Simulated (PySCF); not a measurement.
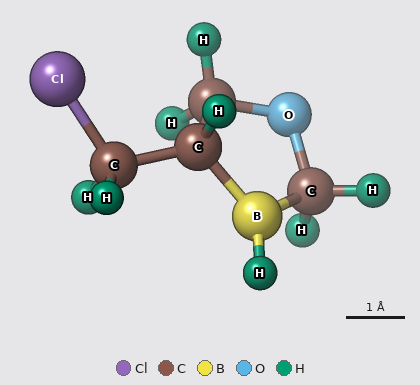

Figure 1. The input geometry (ball-and-stick view, seen at a tilt). Bond lengths as drawn: B–C 1.57 to 1.58 Å, B–H 1.16 Å, C–C 1.52 to 1.55 Å, C–Cl 1.79 Å, C–H 1.09 to 1.10 Å and C–O 1.41 to 1.43 Å.

## Run report: C₄H₈BClO, NMR shielding calculation

The run: NMR shielding calculation of C₄H₈BClO. Method and program: GIAO PBE0/pcSseg-1 NMR shielding, non-relativistic, gas phase (PySCF 2.14.0).

The geometry comes from this level: GFN2-xTB. It belongs to a series of runs on one base structure; here: constitutional isomer. Figures and captions count atoms from 1; the log counts them from 0 in places.

### The input
```
{"job": {"kind": "nmr", "xc": "PBE0", "basis": "pcSseg-1"}, "charge": 0, "multiplicity": 1}
Cl    -2.845441     1.320193     0.390170
C     -1.872012    -0.142658     0.029677
C     -0.439144     0.016438     0.499174
B      0.559035    -1.195956     0.304689
C      1.896021    -0.516978    -0.161338
O      1.695559     0.896986    -0.095962
C      0.315999     1.170629    -0.197097
H     -1.923409    -0.282747    -1.050106
H     -2.365996    -0.971356     0.535344
H     -0.456634     0.228594     1.577473
H      0.356098    -2.330546     0.452857
H      2.797302    -0.741480     0.415363
H      2.123113    -0.803829    -1.203806
H      0.141173     2.147154     0.256066
H      0.013923     1.213546    -1.256453
```

The first line tells a small driver script what to run in PySCF; the rest is the geometry in Å.

Machine: 1 CPU thread, shared host.

Launch command:
```bash
OMP_NUM_THREADS=1 python <driver script> task.json out
```

### Output
```
coarse grid: 13104 points
cycle   1  E = -716.8645383033  dE =  8.277e-01  |g| = 5.585e-01  |ddm| = 3.382e+00
cycle   2  E = -716.8105353206  dE =  5.400e-02  |g| = 7.962e-01  |ddm| = 1.375e+00
cycle   3  E = -716.9280541370  dE = -1.175e-01  |g| = 8.274e-02  |ddm| = 8.961e-01
cycle   4  E = -716.9292614342  dE = -1.207e-03  |g| = 3.126e-02  |ddm| = 8.755e-02
cycle   5  E = -716.9294676405  dE = -2.062e-04  |g| = 7.609e-03  |ddm| = 3.069e-02
cycle   6  E = -716.9294801947  dE = -1.255e-05  |g| = 1.947e-03  |ddm| = 8.803e-03
cycle   7  E = -716.9294809413  dE = -7.466e-07  |g| = 3.543e-04  |ddm| = 2.247e-03
final grid: 121976 points
cycle   8  E = -716.9793246591  dE = -3.578e-05  |g| = 1.175e-02  |ddm| = 2.807e-02
cycle   9  E = -716.9792964619  dE =  2.820e-05  |g| = 1.702e-02  |ddm| = 1.945e-02
cycle  10  E = -716.9793511409  dE = -5.468e-05  |g| = 1.419e-03  |ddm| = 1.261e-02
cycle  11  E = -716.9793515256  dE = -3.847e-07  |g| = 2.858e-04  |ddm| = 1.651e-03
cycle  12  E = -716.9793515429  dE = -1.728e-08  |g| = 5.632e-05  |ddm| = 3.132e-04
cycle  13  E = -716.9793515436  dE = -6.928e-10  |g| = 1.673e-05  |ddm| = 8.272e-05
```

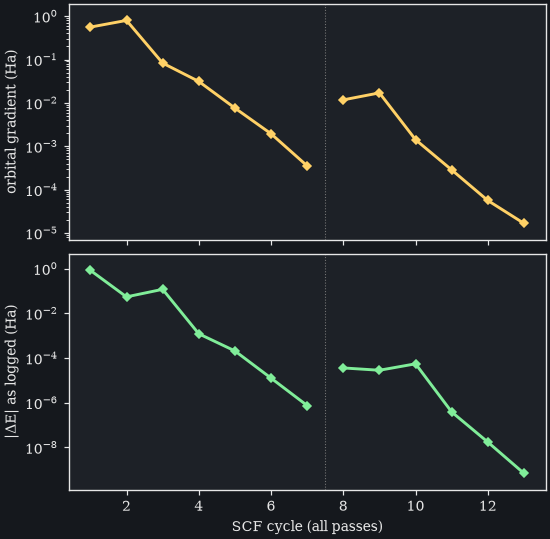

Figure 2. Convergence of the self-consistent field: orbital gradient and size of the energy change against the SCF cycle. The dotted line marks the change from a coarse to the final integration grid. The first 7 cycles use a coarse grid, the final grid takes over at cycle 8, and the field converges after 13 cycles in all.

```
converged SCF energy = -716.9793515436

GIAO shielding tensors (ppm)
atom      isotropic    diamagn.    paramagn.     s11        s22        s33       span
  0 Cl     835.892    1145.556    -309.664    643.710    783.545   1080.421    436.711
  1 C      135.920     243.487    -107.567    105.048    138.533    164.178     59.130
  2 C      131.230     253.625    -122.395    109.299    124.555    159.835     50.536
  3 B        8.623     189.246    -180.623    -65.872    -21.606    113.345    179.216
  4 C      106.503     251.859    -145.356     77.795     98.385    143.331     65.536
  5 O      292.661     396.125    -103.464    214.398    288.868    374.717    160.318
  6 C      106.934     246.560    -139.625     63.398     96.904    160.500     97.101
  7 H       28.179      28.891      -0.713     22.739     28.085     33.712     10.973
  8 H       27.344      28.178      -0.833     20.672     27.156     34.204     13.532
  9 H       29.388      31.187      -1.799     25.468     29.334     33.361      7.892
 10 H       23.616      29.615      -5.999     16.886     26.083     27.879     10.993
 11 H       26.926      28.525      -1.599     22.654     25.405     32.719     10.066
 12 H       27.577      28.898      -1.321     22.761     25.981     33.989     11.228
 13 H       26.667      29.883      -3.216     21.627     27.931     30.443      8.816
 14 H       28.075      31.056      -2.981     22.298     30.010     31.916      9.618
```

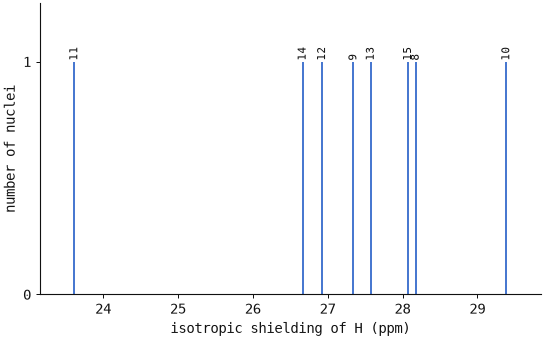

Figure 3. Isotropic shieldings of the hydrogen nuclei in this fixed geometry, labelled by atom number; shielding grows to the right, so chemical shift grows to the left. The least shielded is H11 (23.6 ppm), the most shielded H10 (29.4 ppm).

### Summary

| quantity | value |
| --- | --- |
| outcome | converged |
| total energy | −716.979352 hartree |
| HOMO | −7.27 eV |
| LUMO | −1.64 eV |
| dipole moment | 2.67 D |
| isotropic shielding, Cl | 835.9 ppm |
| isotropic shielding, C | 106.5 to 135.9 ppm |
| isotropic shielding, B | 8.6 ppm |
| isotropic shielding, O | 292.7 ppm |
| isotropic shielding, H | 23.6 to 29.4 ppm |
| wall time | 23 s |
| peak memory | 0.75 GiB |

Hardware used: one thread of Arm Neoverse V2. The machine was shared with other jobs.
